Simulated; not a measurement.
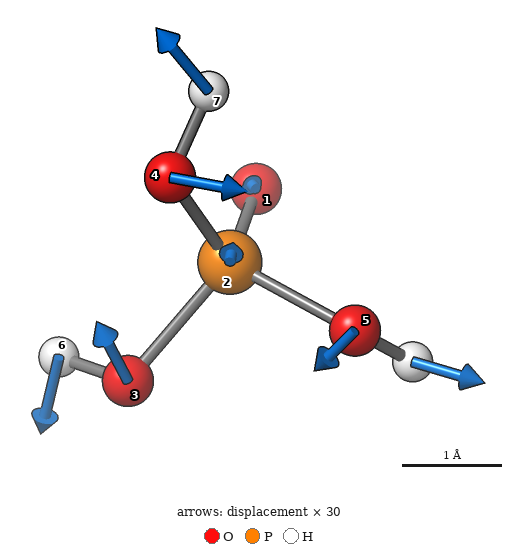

This is a relaxation of PH3O4. The starting structure is drawn; blue arrows show the displacements, magnified 30 times. The two geometries are superimposed by the best rigid fit.

A ball-and-stick model, seen at a tilt.

The start comes from GFN2-xTB.

Computed with an electronic-structure code, RKS PBE0-D4/def2-TZVP. (force threshold 0.005 eV/Å; at most 150 steps)

Question: Describe the change and its energy.

Answer: The energy falls by 0.41 kcal/mol in 6 geometry steps. Largest force component: 0.53 eV/Å at the start, 0.00039 eV/Å at the end. The atom that moves furthest after the best rigid fit is an H atom (0.033 Å). By element the largest moves are H 0.033 Å, O 0.028 Å, P 0.011 Å. Among the contacts that change: H–O 0.955 → 0.963 Å, O–P 1.588 → 1.584 Å. Bond angles that change, for instance: P–O–H 109.3° → 111.5°.

A run of the PBE0-D4/def2-TZVP relaxation behind this (8 atoms in its input) took 51 s of wall time on 2 threads (processor not recorded). The program was a development build.
